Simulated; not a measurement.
```
Co Ge S
1.0
     7.46583    0.00000    0.00000
     0.00000    0.00000   -7.46583
     0.00000    7.46583    0.00000
Co Ge S
4 4 16
Direct
  0.50000 0.50000 0.00000
  0.00000 0.50000 0.50000
  0.00000 0.00000 0.00000
  0.50000 0.00000 0.50000
  0.75000 0.75000 0.25000
  0.25000 0.75000 0.75000
  0.25000 0.25000 0.25000
  0.75000 0.25000 0.75000
  0.12718 0.87282 0.37282
  0.62718 0.87282 0.87282
  0.62718 0.37282 0.37282
  0.12718 0.37282 0.87282
  0.12718 0.62718 0.12718
  0.62718 0.62718 0.62718
  0.62718 0.12718 0.12718
  0.12718 0.12718 0.62718
  0.37282 0.62718 0.37282
  0.87282 0.62718 0.87282
  0.87282 0.12718 0.37282
  0.37282 0.12718 0.87282
  0.37282 0.87282 0.12718
  0.87282 0.87282 0.62718
  0.87282 0.37282 0.12718
  0.37282 0.37282 0.62718
```

Space group F-43m; started from the MgInCu4_216 prototype, which need not be the ambient phase; spin-polarised.

Computed with DFT PBE, scalar-relativistic, plane waves, PAW.

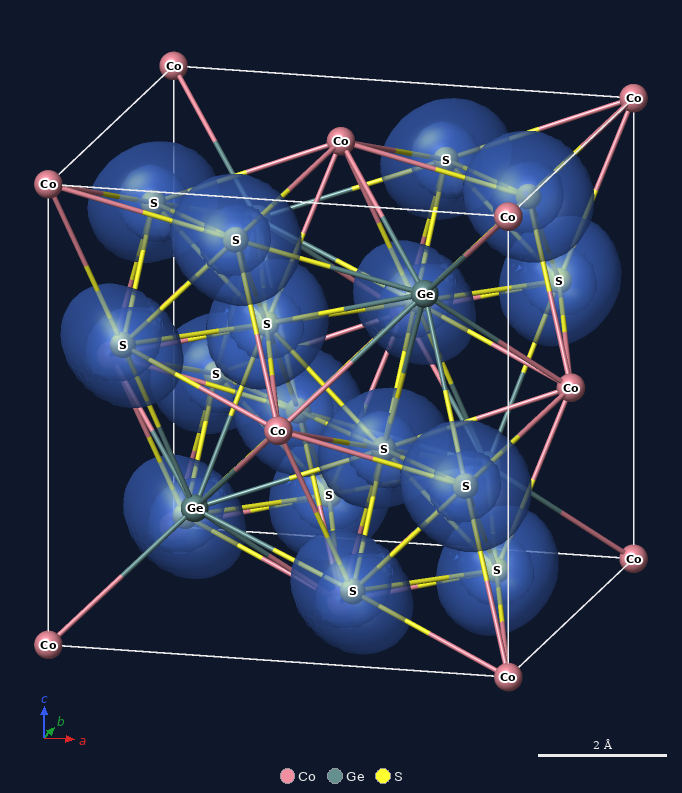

CoGeS4. Isosurface of the ELF at 0.75 (blue), seen slightly off an axis. Core shells and regions of very low density are left out. Sticks mark near contacts.

### Identify the bonds, lone pairs and shells in this picture.

The surface consists of 16 regions wrapped around S (the valence shell of each), counted in one cell of 24 atoms. Any copies at cell faces, edges or corners count once.

Values along some short contacts:
S–S (2.59 Å): the ELF peaks at about 0.80 in the valence shell of S, 0.7 Å from its nucleus, and drops to about 0.35 between the two atoms. Co–S (3.09 Å): the ELF is about 0.15 at the midpoint (no shared electron pair shows on this line).

Timing: the PBE cell relaxation behind this (6 atoms in its input) took 2.8 min of wall time on one thread of Arm Neoverse V2, with a peak memory of 0.57 GiB. Launch command: `dft run input.yaml --threads 1 --pin off --max-ram 2560MiB --backend cpu --events-out ev --progress --plain --runs-dir out`. The host was shared, so the time is rough. The program was a development build.
